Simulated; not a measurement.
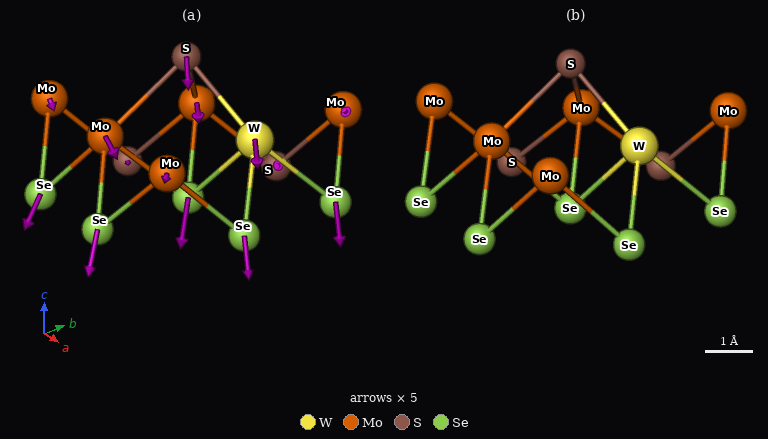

The structure of a slab of composition W₁₂Mo₂₄S₄₈Se₂₄ before (left) and after (right) a relaxation, at one scale. The purple arrows give the displacements, magnified 5 times.

The picture is a ball-and-stick view of the atoms within 4.2 Å of the atom that moves most (axes of the cell of the calculation, outlined in the plane, without the vacuum (origin shifted)), seen slightly off an axis.

These are results of DFT, PBEsol, PAW, plane waves, not measurements. Settings: plane-wave cutoff 420 eV; k-point mesh 1 × 1 × 1; no spin polarisation; cell relaxed at fixed c, alpha, beta; force threshold 0.03 eV/Å; at most 80 steps.

**Describe what moved and what it gained.**

The atom that moves furthest relative to the cell and the layer's centre is a Se atom (0.24 Å at 9° to the normal (−c side)). By element the largest moves are Se 0.24 Å, S 0.21 Å, W 0.15 Å, Mo 0.12 Å. In the plane the drawn cell goes a 19.100 → 19.090 Å (−0.1 %), b 19.100 → 19.087 Å (−0.1 %). Near-neighbour distances that change, for instance: Mo–Se 2.374 → 2.518 Å, Mo–Se 2.402 → 2.514 Å, Mo–Se 2.423 → 2.523 Å, Se–W 2.421 → 2.520 Å. Among the angles between lasting bonds that change: W–Se–Mo 82.3° → 78.4°, W–Se–Mo 81.6° → 78.6°, Mo–Se–Mo 81.9° → 79.0°. After 3 accepted moves (4 points after the start) the energy has fallen by 4.630 eV per cell of the calculation. Largest force component: 3.3 eV/Å at the start, 0.0046 eV/Å at the end. The SCF was repeated once at an unchanged geometry on a basis and grid sized afresh for the cell, which shifted the energy by 0.3 meV per cell of the calculation at most. The run took about 16 s of wall time on a shared GPU.
